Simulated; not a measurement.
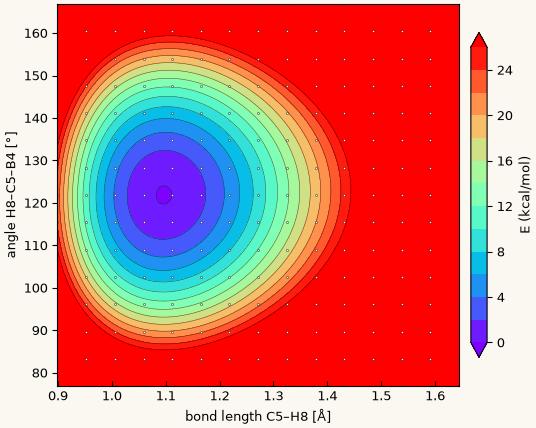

CH₂B₂ClFO, SMILES FB(Cl)B1CO1. The first coordinate is: bond length C5–H8; the second: angle H8–C5–B4. Nothing is relaxed (all other coordinates rigid). The scan uses a 15 × 15 grid. All energies are given in kcal/mol relative to the lowest grid point. The reference is spin-restricted, which grows unreliable where a bond is stretched far. These are results of RKS PBE0-D4/def2-SVP, not measurements.

The picture shows filled contours, dots at the grid points, one colour for all values above the top of the scale. Between grid points the surface is interpolated.

### Estimate the position of the minimum and the force constants in these coordinates.

The interpolated minimum is at bond length C5–H8 ≈ 1.096 Å, angle H8–C5–B4 ≈ 121.9°. The curvatures there are about 35 eV/Å² and 5.4 eV/rad², with a cross term of about −0.3 eV/(Å·rad). Round the minimum the two coordinates are nearly uncoupled. (1 eV is 23.1 kcal/mol.)

Time and hardware: the run behind this (8 atoms in its input) took 16 min (wall time) on one thread of Arm Neoverse V2. Command: `dft run input.yaml --threads 1 --pin off --max-ram 2560MiB --backend cpu --events-out ev --progress --plain --runs-dir out`. The host was shared with other jobs. The program was a development build.
